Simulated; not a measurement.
# Electrostatic potential of Au(310)

A slab of Au(310) between vacuum on both sides (PBE-D3(BJ), 14 × 10 k-points in the plane). The curve is the electrostatic potential energy of an electron, averaged over planes parallel to the surface; zero is the Fermi level.

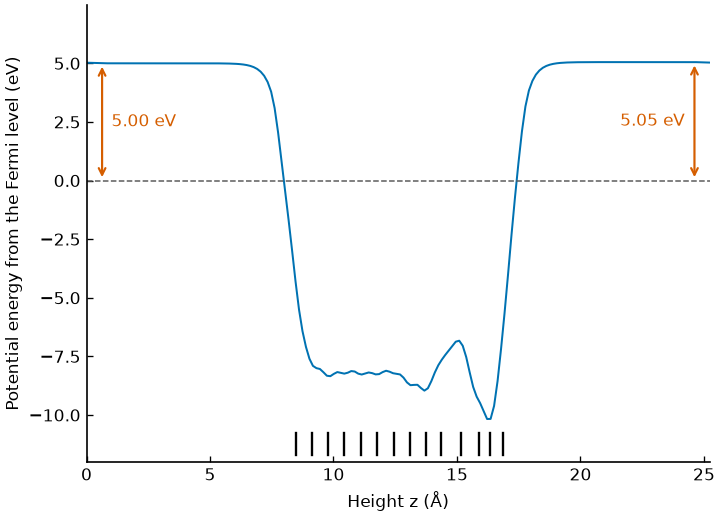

Away from the slab the potential is flat, and its height above the Fermi level is the work function: 5.05 eV on the upper face and 5.00 eV on the lower one. The difference of 0.05 eV is the step that the slab's dipole makes between its two sides. The ticks at the foot mark the 14 atomic layers, 8.4 Å from the first to the last. Near the lower face the layers keep the bulk's spacing, near the upper one they are relaxed. Near the atoms the curve depends on how their cores are smoothed; only its flat parts count here.

Values given without a source come from calculations.

Cost of the run (SCF and DOS, PBE-D3(BJ), Au, 14 atoms, k-mesh 14×10×1, cutoff 420 eV): 5.2 min of wall time on 4 threads of Arm Neoverse V1, shared host.
